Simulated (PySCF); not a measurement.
**NMR shielding calculation, with input and output: C5H9FO3**

C5H9FO3, computed with GIAO PBE0/pcSseg-1 NMR shielding, non-relativistic, gas phase (PySCF 2.14.0).

The geometry comes from this level: GFN2-xTB. Figures and captions count atoms from 1; the log counts them from 0 in places.

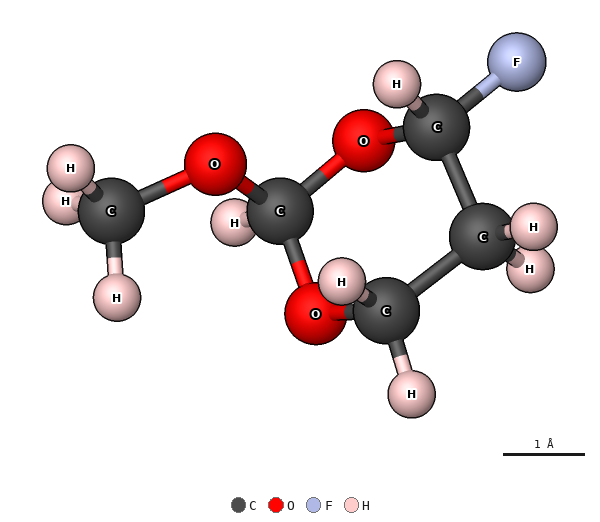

Fig. 1: The structure (ball-and-stick view, seen at a tilt). Bond lengths as drawn: C–C 1.53 Å, C–F 1.36 Å, C–H 1.09 to 1.10 Å and C–O 1.38 to 1.42 Å.

Summary

- outcome: converged
- total energy: −520.832152 hartree
- HOMO: −7.89 eV
- LUMO: 1.39 eV
- dipole moment: 3.20 D
- isotropic shielding, C: 70.9 to 151.3 ppm
- isotropic shielding, O: 198.1 to 264.7 ppm
- isotropic shielding, F: 331.0 ppm
- isotropic shielding, H: 25.6 to 30.2 ppm
- hardware: 1 CPU thread, shared host
- wall time: 69 s
- peak memory: 0.86 GiB

Input file
```
{"job": {"kind": "nmr", "xc": "PBE0", "basis": "pcSseg-1"}, "charge": 0, "multiplicity": 1}
C      2.568649     0.506069     0.051684
O      1.308273     0.268416     0.647219
C      0.638251    -0.836312     0.121431
O      0.151005    -0.586836    -1.155543
C     -0.852982     0.420644    -1.165516
C     -1.994339     0.032765    -0.226931
C     -1.371314    -0.265058     1.134296
F     -2.295921    -0.808594     1.970580
O     -0.347665    -1.221639     1.012784
H      3.237806    -0.344124     0.216563
H      2.467890     0.681343    -1.023150
H      2.966561     1.392174     0.539993
H      1.313382    -1.701547     0.020515
H     -0.417036     1.377929    -0.850252
H     -1.184245     0.490718    -2.201981
H     -2.728680     0.831908    -0.143492
H     -2.478238    -0.877963    -0.584260
H     -0.990155     0.646424     1.624403
```

The first line tells a small driver script what to run in PySCF; the rest is the geometry in Å.

Command:
```bash
OMP_NUM_THREADS=1 python <driver script> task.json out
```

What the program printed
```
coarse grid: 15360 points
cycle   1  E = -520.5693633710  dE =  1.506e+00  |g| = 9.928e-01  |ddm| = 3.666e+00
cycle   2  E = -520.4324750105  dE =  1.369e-01  |g| = 1.361e+00  |ddm| = 1.407e+00
cycle   3  E = -520.7371234378  dE = -3.046e-01  |g| = 7.695e-02  |ddm| = 8.619e-01
cycle   4  E = -520.7380073013  dE = -8.839e-04  |g| = 3.773e-02  |ddm| = 7.020e-02
cycle   5  E = -520.7383058445  dE = -2.985e-04  |g| = 7.452e-03  |ddm| = 3.113e-02
cycle   6  E = -520.7383138884  dE = -8.044e-06  |g| = 2.888e-03  |ddm| = 5.966e-03
final grid: 149616 points
cycle   7  E = -520.8321127210  dE = -4.800e-05  |g| = 1.494e-02  |ddm| = 3.058e-02
cycle   8  E = -520.8320764716  dE =  3.625e-05  |g| = 2.106e-02  |ddm| = 2.006e-02
cycle   9  E = -520.8321515685  dE = -7.510e-05  |g| = 8.815e-04  |ddm| = 1.191e-02
cycle  10  E = -520.8321517193  dE = -1.508e-07  |g| = 2.570e-04  |ddm| = 9.017e-04
cycle  11  E = -520.8321517300  dE = -1.068e-08  |g| = 1.017e-04  |ddm| = 2.129e-04
cycle  12  E = -520.8321517317  dE = -1.704e-09  |g| = 2.758e-05  |ddm| = 8.688e-05
cycle  13  E = -520.8321517318  dE = -1.342e-10  |g| = 5.224e-06  |ddm| = 2.216e-05
```

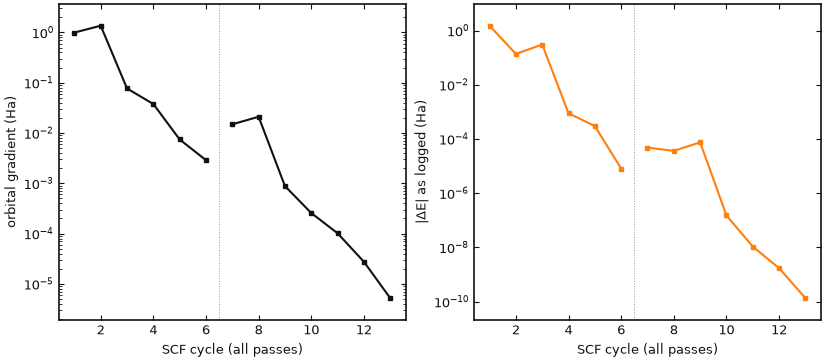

Fig. 2: Convergence of the self-consistent field: orbital gradient and size of the energy change against the SCF cycle. The dotted line marks the change from a coarse to the final integration grid. The first 6 cycles use a coarse grid, the final grid takes over at cycle 7, and the field converges after 13 cycles in all.

```
converged SCF energy = -520.8321517318

GIAO shielding tensors (ppm)
atom      isotropic    diamagn.    paramagn.     s11        s22        s33       span
  0 C      130.590     243.636    -113.046     99.649    108.109    184.013     84.363
  1 O      264.731     400.884    -136.152    202.030    274.357    317.807    115.777
  2 C       70.895     243.065    -172.169     53.427     71.504     87.755     34.328
  3 O      255.587     398.857    -143.270    208.504    253.467    304.790     96.287
  4 C      127.184     246.254    -119.069     96.266    116.945    168.343     72.077
  5 C      151.269     251.117     -99.848    145.077    150.732    157.997     12.920
  6 C       78.302     242.048    -163.746     56.761     71.719    106.425     49.664
  7 F      330.993     468.659    -137.666    253.001    362.642    377.337    124.335
  8 O      198.065     398.907    -200.841    148.504    179.874    265.818    117.314
  9 H       28.423      28.119       0.304     24.295     25.932     35.043     10.748
 10 H       28.125      29.557      -1.432     23.374     26.737     34.266     10.892
 11 H       27.931      28.343      -0.413     23.941     25.513     34.338     10.397
 12 H       26.211      29.927      -3.717     23.391     24.471     30.770      7.379
 13 H       27.451      31.487      -4.036     23.090     27.215     32.046      8.956
 14 H       27.851      29.382      -1.531     22.972     26.735     33.844     10.872
 15 H       30.164      29.219       0.945     26.786     27.659     36.048      9.262
 16 H       29.631      29.406       0.226     26.327     28.007     34.560      8.233
 17 H       25.567      30.190      -4.624     21.609     27.083     28.008      6.399
```

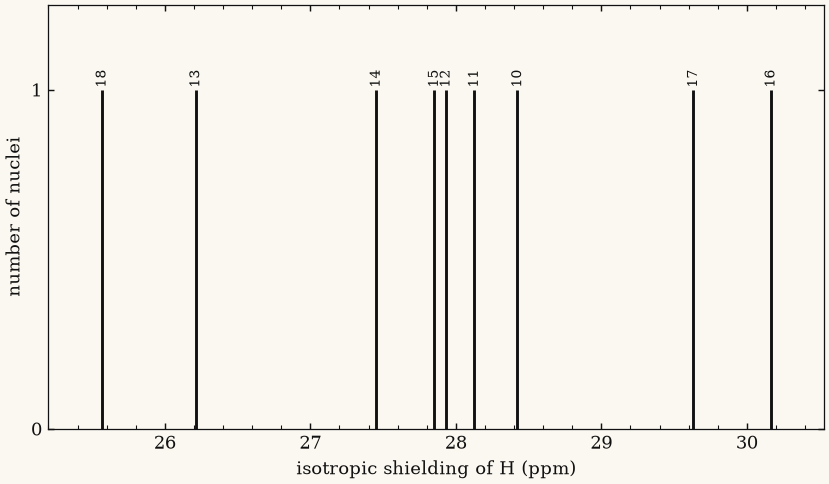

Fig. 3: Isotropic shieldings of the hydrogen nuclei in this fixed geometry, labelled by atom number; shielding grows to the right, so chemical shift grows to the left. The least shielded is H18 (25.6 ppm), the most shielded H16 (30.2 ppm).

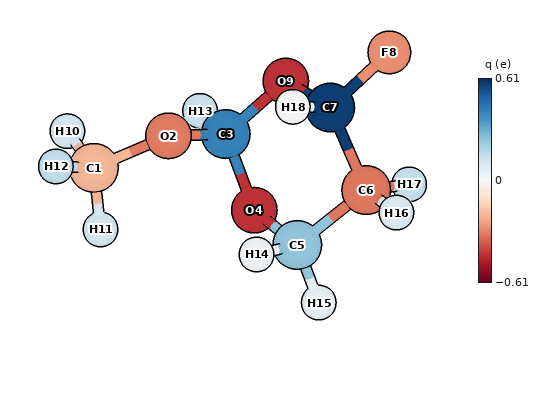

Fig. 4: ESP-fitted charges, as the colour of each atom (ball-and-stick view, seen at a tilt; atoms are numbered from 1 in the order of the input). By element: C −0.32 to +0.58, O −0.44 to −0.31, F −0.28 and H 0.00 to +0.15 e.

Hardware used: one thread of Intel Xeon Platinum 8259CL. The machine was shared with other jobs.
